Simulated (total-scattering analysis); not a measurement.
# Liquid Cu₈₁Zr₁₉: neutron diffraction with two isotopes of Cu

The sample is liquid Cu₈₁Zr₁₉ at 1850 K, 900 atoms in a periodic box. The method: classical molecular dynamics, Finnis-Sinclair Cu-Zr potential (Mendelev, file CuZr_mm.eam.fs of the LAMMPS distribution). The density is 7.31 g/cm³. All curves are averages over 8.0 ps. How it was made: 900 atoms placed at random at 7.39 g/cm³, melted at 2870 K for 8 ps, cooled at 200 K/ps. Whether it lies above its melting point isn't tested. F(Q) was worked out twice from the same atoms, with all Cu as ⁶⁵Cu and as ⁶³Cu.

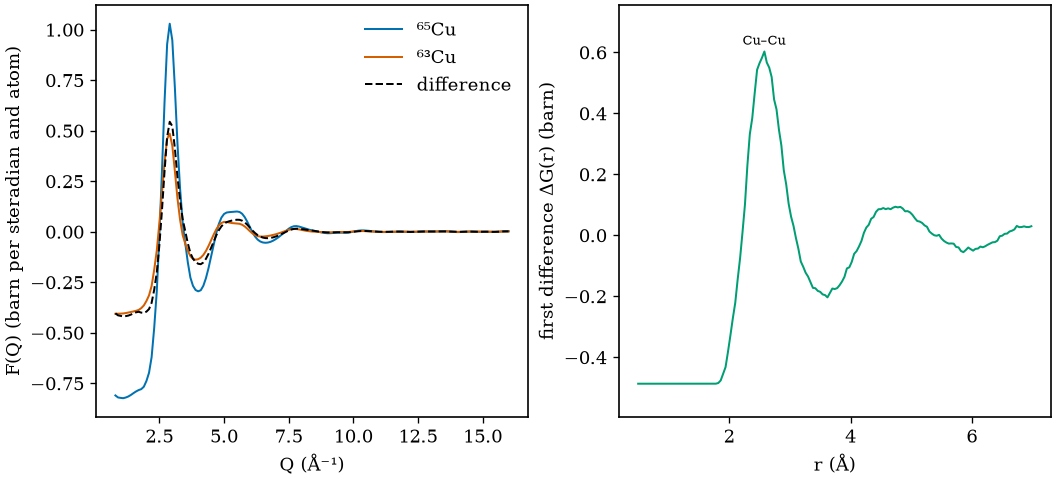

⁶⁵Cu scatters neutrons with a length of 10.20 fm, ⁶³Cu with 6.48 fm. All other atoms scatter as before, so in the difference of the two F(Q) every pair without Cu cancels. What is left weighs Cu–Cu with 83 % and Zr–Cu with 17 %. The right panel shows the same difference by distance, taken straight from the pair functions: a peak at 2.57 Å for Cu–Cu.

Values given without a source come from calculations.

The run (LAMMPS, dynamics of 14140 steps in all, Zr29Cu121, 900 atoms) took 33 s on 1 thread of Intel Xeon 6975P-C (Granite Rapids), shared host.
